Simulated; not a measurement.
# Simulated STM of Cr monolayer on Mo(100), started antiferromagnetic, part 2 of 3

Wanted: filled- and empty-state images of Cr monolayer on Mo(100), started antiferromagnetic.

Plane-wave DFT, PBE, built-in PAW (the session's first sound run).

So far, work function, upper face (eV): step 2 (relaxing the slab) 4.00.

In doubt: warnings of the run leave room for a lower electronic state, so energies may not be the lowest and differences between runs may mislead.

### Step 3. Images and spectra

This step: plane-wave DFT, PBE, built-in PAW; Tersoff-Hamann images.

In the Tersoff-Hamann model the current follows the density of the states between the Fermi level and the bias, at the tip's place. That density is a faint tail, so the mesh is dense, empty bands are added and converged tightly, and narrow windows give the spectrum.

The input, input.yaml:

```yaml
crystal:
  lattice:
    - [4.4547727215, 0.0, 0.0]
    - [0.0, 4.4547727215, 0.0]
    - [0.0, 0.0, 24.7829545455]
  atoms:
    - { symbol: Mo, position: [0.0, 0.5, 0.3429776698] }
    - { symbol: Mo, position: [0.5, 0.0, 0.3429776698] }
    - { symbol: Mo, position: [0.0, 0.0, 0.4065294145] }
    - { symbol: Mo, position: [0.5, 0.5, 0.4065294145] }
    - { symbol: Mo, position: [0.0, 0.5, 0.4705996609] }
    - { symbol: Mo, position: [0.5, 0.0, 0.4705996609] }
    - { symbol: Mo, position: [0.0, 0.0, 0.5330680161] }
    - { symbol: Mo, position: [0.5, 0.5, 0.5330679226] }
    - { symbol: Mo, position: [0.0, 0.5, 0.5993778402] }
    - { symbol: Mo, position: [0.5, 0.0, 0.5993778402] }
    - { symbol: Cr, position: [0.0, 0.0, 0.6487643602], spin: 3.0 }
    - { symbol: Cr, position: [0.5, 0.5, 0.6487659678], spin: -3.0 }
magnetization:
  spin_polarized: true
kpoints:
  mp_grid: { grid: [14, 14, 1] }
hamiltonian:
  xc: pbe
scf:
  occupations: { method: fermi_dirac, width: 0.05 }
  convergence: { dr2_threshold: 1.0e-09 }
  n_extra_bands: 25
efield:
  axis: 3
  dipole_correction: true
  ramp_position: 0.97
  ramp_width: 0.06
output:
  band_densities:
    - { e_range: [-0.05, 0] }
    - { e_range: [-0.4, 0] }
    - { e_range: [-1.2, 0] }
    - { e_range: [0, 0.05] }
    - { e_range: [0, 0.4] }
    - { e_range: [0, 1.2] }
    - { e_range: [-2.0, -1.8] }
    - { e_range: [-1.8, -1.6] }
    - { e_range: [-1.6, -1.4] }
    - { e_range: [-1.4, -1.2] }
    - { e_range: [-1.2, -1.0] }
    - { e_range: [-1.0, -0.8] }
    - { e_range: [-0.8, -0.6] }
    - { e_range: [-0.6, -0.4] }
    - { e_range: [-0.4, -0.2] }
    - { e_range: [-0.2, 0.0] }
    - { e_range: [0.0, 0.2] }
    - { e_range: [0.2, 0.4] }
    - { e_range: [0.4, 0.6] }
    - { e_range: [0.6, 0.8] }
    - { e_range: [0.8, 1.0] }
    - { e_range: [1.0, 1.2] }
    - { e_range: [1.2, 1.4] }
    - { e_range: [1.4, 1.6] }
    - { e_range: [1.6, 1.8] }
    - { e_range: [1.8, 2.0] }
  band_residual_tolerance: 0.0001
  dos: { projected: true, e_range: [-5, 4] }
  write_potential: true
  write_density: true
  volumetric_format: npy
```

Launch:

```
$ dft run input.yaml --threads 4 --pin off --max-ram 6144MiB --backend cpu --events-out ev --progress --plain --runs-dir out
```

Numbers of over 12 decimals in the logs are rounded to 6 here.

Output:

```text
[...]
Crystal: 12 atoms, lattice volume = 491.818 Å³
Basis set: ecut = 420 eV, 9675 PW (Γ)
Bands: 109, of which v1, the nominal top of the filled ones, is band 84 counted from 1 (83 counted from 0)
Symmetry: 8 space group operations
k-points: 36 of 196
[...]
Starting moments: Σ|m| = 6 μB on 2 of 12 sites
[...]
SCF iter   1: F=—  HF=-56318.918780 eV  |F-HF|=—  |Δ(HF+E_count)|=         —  Δρ=4.64e-2 (↑4.64e-2 ↓4.64e-2)  dr2=1.32e2  dr2_m=2.36e0  M=-0.000 μB ∫|m|=3.604 μB  β_m=0.30  ethr=3.10e-3  p=0.000 e·Å  D=5.38e-7 V/Å  ΔV_dip=-0.00 eV  dr2_dipole=1.70e1  V_vac-E_F(+/−)=6.25/6.25 eV  ⟨swp⟩=9.2  Hψ=38935  notcnv=0  defer=74
[...]
SCF iter  25: F=-56307.131545 eV  HF=-56307.131545 eV  |F-HF|=1.46e-11  |Δ(HF+E_count)|=  3.57e-10  Δρ=5.23e-8 (↑5.23e-8 ↓4.97e-8)  dr2=3.66e-11  dr2_m=8.26e-12  M=-0.007 μB ∫|m|=3.813 μB  ethr=1.00e-12  p=-0.007 e·Å  D=-2.69e-3 V/Å  ΔV_dip=0.07 eV  dr2_dipole=1.30e-13  V_vac-E_F(+/−)=3.97/3.90 eV  ⟨swp⟩=13.2  Hψ=40019  notcnv=0
SCF 1 converged in 25 iterations: F = -56307.131545 eV  dr2 = 3.66e-11
[...]
SCF iter   1: F=—  HF=-56307.131545 eV  |F-HF|=—  |Δ(HF+E_count)|=         —  Δρ=5.24e-8 (↑5.24e-8 ↓4.97e-8)  dr2=3.67e-11  dr2_m=8.28e-12  M=-0.007 μB ∫|m|=3.813 μB  ethr=1.00e-12  p=-0.007 e·Å  D=-2.69e-3 V/Å  ΔV_dip=0.07 eV  dr2_dipole=1.29e-13  V_vac-E_F(+/−)=3.97/3.90 eV  ⟨swp⟩=1.1  Hψ=30276  notcnv=0
efield: sawtooth ramp at fractional position 0.9700 (kept from the solve that this one continues, or follows in the run), width 0.0600; the density the first Hamiltonian is built on has a dipole p = -0.007 e·Å; the dipole correction subtracts the counter field D = -2.69e-3 V/Å, which shifts the + side's vacuum level by +0.07 eV against the − side's; the planar-averaged density in the ramp window peaks in size at 3.8e-6 e/Å³
[...]
SCF iter   2: F=—  HF=-56307.131545 eV  |F-HF|=—  |Δ(HF+E_count)|=  9.17e-10  Δρ=4.23e-7 (↑4.14e-7 ↓4.23e-7)  dr2=6.03e-8  dr2_m=1.34e-11  M=-0.007 μB ∫|m|=3.813 μB  β_m=0.30  ethr=1.00e-12  p=-0.007 e·Å  D=-2.69e-3 V/Å  ΔV_dip=0.07 eV  dr2_dipole=2.66e-8  V_vac-E_F(+/−)=3.97/3.90 eV  ⟨swp⟩=1.0  Hψ=22680  notcnv=0
[...]
SCF iter   4: F=-56307.131545 eV  HF=-56307.131545 eV  |F-HF|=7.28e-12  |Δ(HF+E_count)|=  5.89e-10  Δρ=4.97e-8 (↑4.22e-8 ↓4.97e-8)  dr2=2.94e-10  dr2_m=3.09e-12  M=-0.007 μB ∫|m|=3.813 μB  ethr=1.00e-12  p=-0.007 e·Å  D=-2.69e-3 V/Å  ΔV_dip=0.07 eV  dr2_dipole=9.96e-11  V_vac-E_F(+/−)=3.97/3.90 eV  ⟨swp⟩=1.4  Hψ=15990  notcnv=0
SCF 2 converged in 4 iterations: F = -56307.131545 eV  dr2 = 2.94e-10
WARN: the run takes no state from an SCF along what the orbitals of the run's state read of its open shells (or to have them read: on a GPU, or by another smearing), with the run's symmetry operations kept: the memory left no room for the minimisation of its SCF, so that no field was tried
[...]
NSCF: frozen V_eff on 34 k-points
[...]
SCF converged after 25 iterations
Magnetization: -0.0073 μB (83.9964 up, 84.0036 down)
Absolute magnetization: 3.8299 μB (∫|ρ↑−ρ↓|, with the PAW one-centre terms)
[...]
Per-site moments (μB) at R_I (Å): [(0.000870753, 1.125292), (0.000870753, 1.125292), (0.016271, 1.125292), (-0.016801, 1.125292), (0.000189457, 1.118933), (0.000189457, 1.118933), (0.017284, 1.118934), (-0.018254, 1.118933), (0.000798321, 1.048374), (0.000798321, 1.048374), (1.488293, 1.048374), (-1.497615, 1.048382)]
Free energy (F): -56307.131545 eV
[...]
Internal energy: -56307.017189 eV  (E = F + TS)
E sigma→0 (E₀):  -56307.074367 eV
Entropy (-TS):   -0.114356 eV (-9.530 meV/atom)
Fermi energy:    5.158788 eV
Dipole field:    D = -0.002689 V/Å  (p = -0.007309 e·Å, saw-weighted, corrected)
Work function:   Φ+ = 3.9688 eV   Φ− = 3.9022 eV
[...]
--- Band table (eV; the first three rows and the last of 72) ---
  k-point 0 ↑: bands = [... 80 lower, 4.8407, 5.0832, 5.0832, 5.1073, 5.5497, 5.5844, 5.5844, 5.6634, ... 21 higher]
  k-point 1 ↑: bands = [... 80 lower, 4.8879, 4.8980, 5.0898, 5.1812, 5.4663, 5.5439, 5.5981, 5.9053, ... 21 higher]
  k-point 2 ↑: bands = [... 80 lower, 4.8833, 5.0678, 5.1025, 5.1340, 5.4257, 5.4483, 5.6856, 5.9138, ... 21 higher]
  k-point 35 ↓: bands = [... 80 lower, 4.7391, 4.7900, 5.1579, 5.1579, 5.5893, 5.5893, 5.7281, 5.8178, ... 21 higher]
--- Band densities, each state counted as filled ---
  window                                       electrons  max residual (eV)  cut levels
  e_range: [-0.05, 0]                0.316327 + 0.357143             2.0e-6           0
  e_range: [-0.4, 0]                 3.382653 + 3.382653             2.5e-6           0
  e_range: [-1.2, 0]                 8.459184 + 8.500000             2.5e-6           0
  e_range: [0, 0.05]                 0.306122 + 0.265306             1.9e-6           0
  e_range: [0, 0.4]                  2.596939 + 2.556122             8.2e-6           0
  e_range: [0, 1.2]                  8.173469 + 8.091837             4.3e-5           0
  e_range: [-2, -1.8]                1.678571 + 1.678571             1.7e-6           0
  e_range: [-1.8, -1.6]              1.479592 + 1.479592             2.2e-6           0
  e_range: [-1.6, -1.4]              1.693878 + 1.734694             1.6e-6           0
  e_range: [-1.4, -1.2]              1.484694 + 1.443878             2.0e-6           0
  e_range: [-1.2, -1]                1.234694 + 1.234694             2.3e-6           0
  e_range: [-1, -0.8]                1.102041 + 1.102041             2.4e-6           0
  e_range: [-0.8, -0.6]              1.316327 + 1.316327             1.8e-6           0
  e_range: [-0.6, -0.4]              1.423469 + 1.464286             2.3e-6           0
  e_range: [-0.4, -0.2]              1.969388 + 1.928571             2.4e-6           0
  e_range: [-0.2, 0]                 1.413265 + 1.454082             2.5e-6           0
  e_range: [0, 0.2]                  1.326531 + 1.285714             8.0e-6           0
  e_range: [0.2, 0.4]                1.270408 + 1.270408             8.2e-6           0
  e_range: [0.4, 0.6]                1.357143 + 1.357143             4.3e-5           0
  e_range: [0.6, 0.8]                0.923469 + 0.923469             3.4e-5           0
  e_range: [0.8, 1]                  1.484694 + 1.530612             3.4e-5           0
  e_range: [1, 1.2]                  1.811224 + 1.724490             4.3e-5           0
  e_range: [1.2, 1.4]                1.724490 + 1.785714             3.2e-5           0
  e_range: [1.4, 1.6]                2.346939 + 2.326531             3.2e-5           0
  e_range: [1.6, 1.8]                2.158163 + 2.158163             3.5e-5           0
  e_range: [1.8, 2]                  2.403061 + 2.403061             3.2e-5           0
```

The job ended after 18 min (4 threads of Arm Neoverse N1, shared host; peak memory 4.1 GiB; 71 min of CPU time).

This step gave:

```
energy at zero smearing        : -56307.0744 eV
total moment                   : -0.007290 μB
work function, upper face      : 3.969 eV
work function, lower face      : 3.902 eV
dipole along the normal        : -0.007309 e·Å
decay constant at -0.05 V      : 1.141 Å⁻¹
decay constant at -0.4 V       : 1.032 Å⁻¹
decay constant at -1.2 V       : 1.079 Å⁻¹
decay constant at +0.05 V      : 1.068 Å⁻¹
decay constant at +0.4 V       : 1.031 Å⁻¹
decay constant at +1.2 V       : 0.9732 Å⁻¹
step between the vacuum levels : 0.06665 eV
```

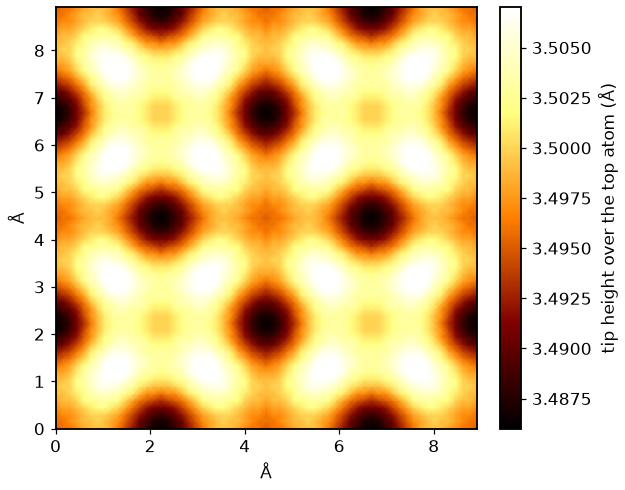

Tip height over the top atom over a1 and a2. Constant current at the density 7.150e-06 e/Å^3, sample bias +0.05 V. The cell is repeated, with its origin at the lower left corner.

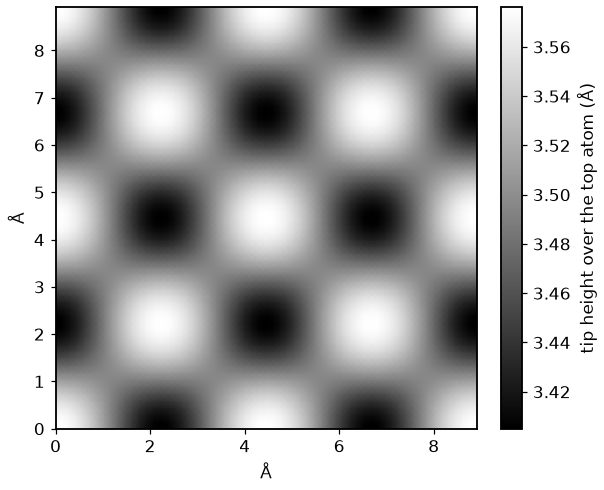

Tip height over the top atom over a1 and a2. Constant current at the density 4.873e-04 e/Å^3, sample bias +1.2 V. The cell is repeated, with its origin at the lower left corner.

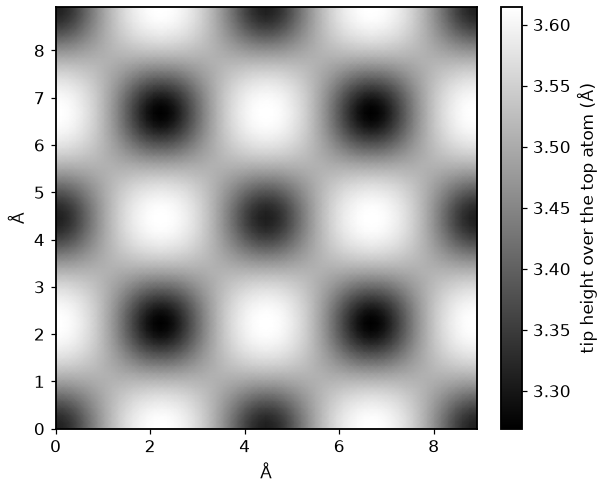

Tip height over the top atom over a1 and a2. Constant current at the density 4.707e-06 e/Å^3, sample bias -0.05 V, tip polarisation 0.4 along the up spin. The cell is repeated, with its origin at the lower left corner.

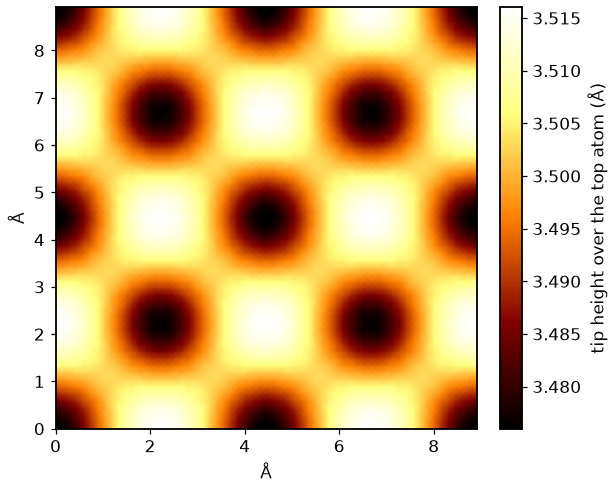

Tip height over the top atom over a1 and a2. Constant current at the density 2.138e-04 e/Å^3, sample bias -1.2 V. The cell is repeated, with its origin at the lower left corner.

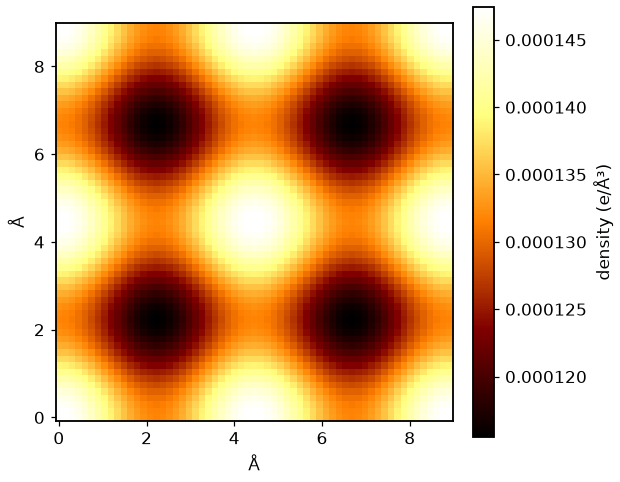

Density over a1 and a2. Constant height 3.5 Å over the top atom, sample bias -0.4 V, tip polarisation 0.4 along the up spin. The cell is repeated, with its origin at the lower left corner.

The local density of states 4 A over the top atom by energy, zero at the Fermi level; values in e/(Å³ eV):

```tsv
energy (eV)	mean over the cell	over the first top atom	over the second top atom	over Cr (atom 11)	over Mo (atom 9)
-1.90	2.9e-6	2.7e-6	2.7e-6	2.7e-6	3.1e-6
-1.70	7.5e-6	7.0e-6	7.0e-6	7.0e-6	8.1e-6
-1.50	1.6e-5	1.6e-5	1.6e-5	1.6e-5	1.6e-5
-1.30	1.5e-5	1.4e-5	1.4e-5	1.4e-5	1.7e-5
-1.10	2.8e-5	2.4e-5	2.4e-5	2.4e-5	3.1e-5
-0.90	3.4e-5	3.1e-5	3.1e-5	3.1e-5	3.7e-5
-0.70	3.2e-5	2.9e-5	2.9e-5	2.9e-5	3.4e-5
-0.50	3.5e-5	3.2e-5	3.1e-5	3.2e-5	3.7e-5
-0.30	2.0e-4	2.0e-4	2.0e-4	2.0e-4	1.9e-4
-0.10	3.9e-5	3.1e-5	3.1e-5	3.1e-5	4.6e-5
-0.03	3.1e-5	2.2e-5	2.1e-5	2.2e-5	4.0e-5
0.03	5.0e-5	4.9e-5	4.9e-5	4.9e-5	4.9e-5
0.10	1.9e-4	2.1e-4	2.1e-4	2.1e-4	1.8e-4
0.30	1.1e-4	1.2e-4	1.2e-4	1.2e-4	1.0e-4
0.50	1.4e-4	1.7e-4	1.7e-4	1.7e-4	1.2e-4
0.70	1.0e-4	1.1e-4	1.1e-4	1.1e-4	9.2e-5
0.90	2.2e-4	2.5e-4	2.4e-4	2.5e-4	2.0e-4
1.10	1.5e-4	1.7e-4	1.7e-4	1.7e-4	1.4e-4
1.30	2.3e-4	2.5e-4	2.5e-4	2.5e-4	2.1e-4
1.50	2.0e-4	2.3e-4	2.3e-4	2.3e-4	1.8e-4
1.70	2.1e-4	2.3e-4	2.3e-4	2.3e-4	1.9e-4
1.90	4.2e-4	4.9e-4	4.9e-4	4.9e-4	3.5e-4
```

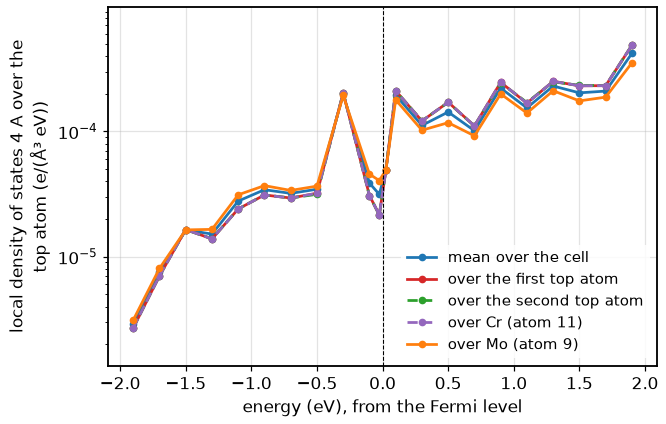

Local density of states 4 A over the top atom, plotted against energy.

Spin polarisation of the vacuum states at 4 A against energy, zero at the Fermi level:

```tsv
energy (eV)	mean over the cell	over the first top atom	over the second top atom	over Cr (atom 11)	over Mo (atom 9)
-1.90	-0.00121	0.208	-0.211	0.208	-7.2e-4
-1.70	-0.00156	0.307	-0.310	0.307	-0.00144
-1.50	-0.00307	0.329	-0.335	0.329	-0.00351
-1.30	0.00360	0.0376	-0.0313	0.0376	0.00388
-1.10	-2.6e-4	-0.270	0.269	-0.270	-2.0e-4
-0.90	4.4e-4	-0.197	0.197	-0.197	6.5e-4
-0.70	-4.6e-4	0.169	-0.170	0.169	-3.4e-4
-0.50	-0.0176	0.114	-0.147	0.114	-0.0192
-0.30	0.00316	0.235	-0.229	0.235	0.00380
-0.10	-0.0159	0.319	-0.318	0.319	-0.0258
-0.03	-0.0928	0.0737	-0.102	0.0737	-0.129
0.03	0.0530	0.338	-0.337	0.338	0.101
0.10	0.00545	0.494	-0.491	0.494	0.00911
0.30	-9.7e-4	0.534	-0.535	0.534	-8.2e-4
0.50	6.7e-5	0.626	-0.627	0.626	-7.3e-5
0.70	-0.00422	-0.0270	0.0189	-0.0270	-0.00437
0.90	-0.0135	-0.167	0.141	-0.167	-0.0133
1.10	0.0200	-0.161	0.200	-0.161	0.0196
1.30	-0.0130	-0.285	0.261	-0.285	-0.0127
1.50	0.0170	-0.304	0.334	-0.304	0.0179
1.70	0.00121	-0.515	0.517	-0.515	0.00140
1.90	0.00286	-0.521	0.525	-0.521	0.00329
```

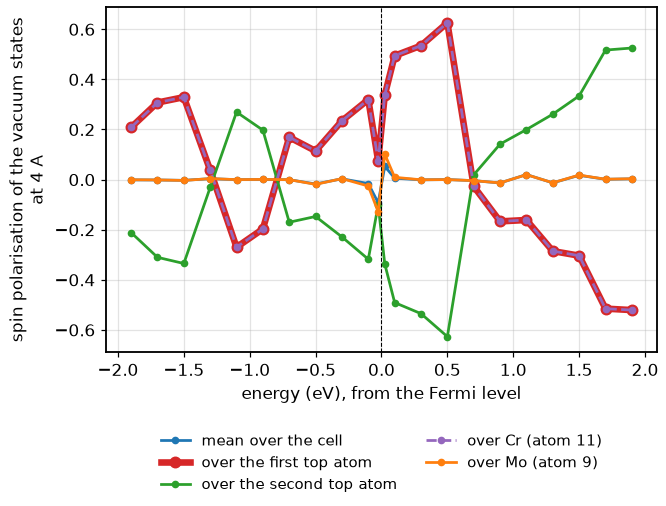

Spin polarisation of the vacuum states at 4 A, plotted against energy.

States from -0.05 to 0 eV. Table of planar mean of the window's density by height over the top atom:

```tsv
height over the top atom (Å)	planar mean of the window's density (e/Å³)
1.50	4.5e-4
1.75	2.6e-4
2.00	1.5e-4
2.25	8.6e-5
2.50	4.9e-5
2.75	2.8e-5
3.00	1.6e-5
3.25	8.8e-6
3.50	4.9e-6
3.75	2.8e-6
4.00	1.6e-6
4.25	8.9e-7
4.50	5.0e-7
4.75	2.9e-7
5.00	1.6e-7
5.25	9.2e-8
5.50	5.3e-8
5.75	3.0e-8
6.00	1.7e-8
6.25	9.8e-9
6.50	5.6e-9
6.75	3.1e-9
7.00	1.7e-9
```

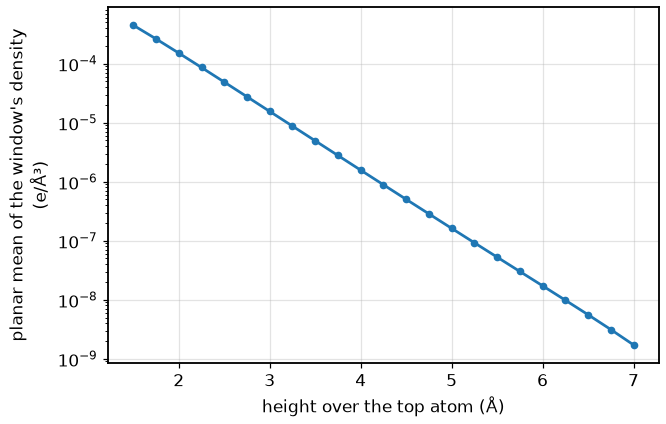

Planar mean of the window's density against height over the top atom.

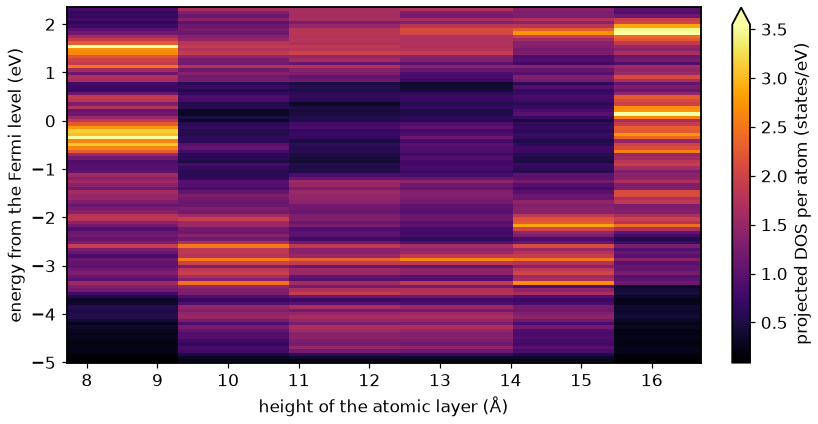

Projected DOS per atom over height of the atomic layer and energy from the Fermi level. Layers: Mo2 Mo2 Mo2 Mo2 Mo2 Cr2 from below.

Site moment by atom:

```tsv
atom	site moment (μB)
Mo1	0.00
Mo2	0.00
Mo3	0.02
Mo4	-0.02
Mo5	0.00
Mo6	0.00
Mo7	0.02
Mo8	-0.02
Mo9	0.00
Mo10	0.00
Cr11	1.49
Cr12	-1.50
```

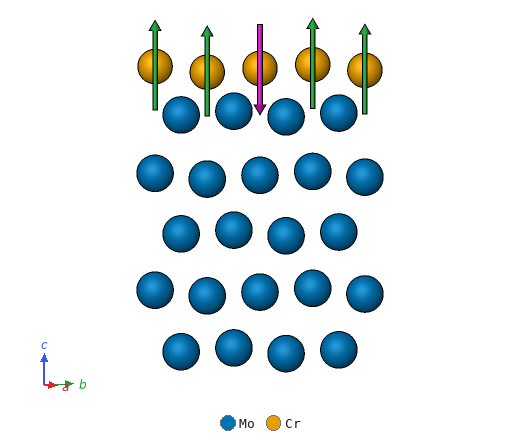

Site moment as arrows, the longest 1.50 μB. Up and down stand for the sign. Arrows give size and sign along the axis of quantisation, drawn up and down the page. The two directions have two colours. Some periodic images of atoms are drawn too.

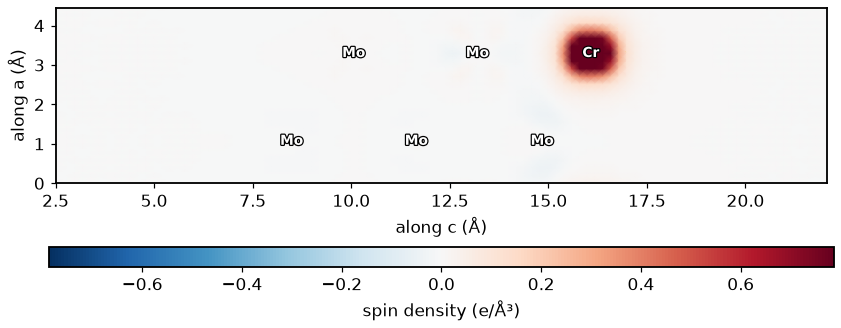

Spin density in the ca plane at fractional y = 0.000, with atoms of Mo and Cr within 0.2 Å of it. The map starts off the cell's origin, so that atoms lie inside it. The far vacuum is left out of the map.

(Part 2 of 3 ends here.)

[Logs are printed without paths, hosts, clocks, repeated set-up lines and the standing remarks that a program may print on its own settings, such as how far it seeks lower states.]

[Hosts, paths, dates, database ids (printed as entryN), source tags and the programs' standing remarks are cut or masked in the printed files.]
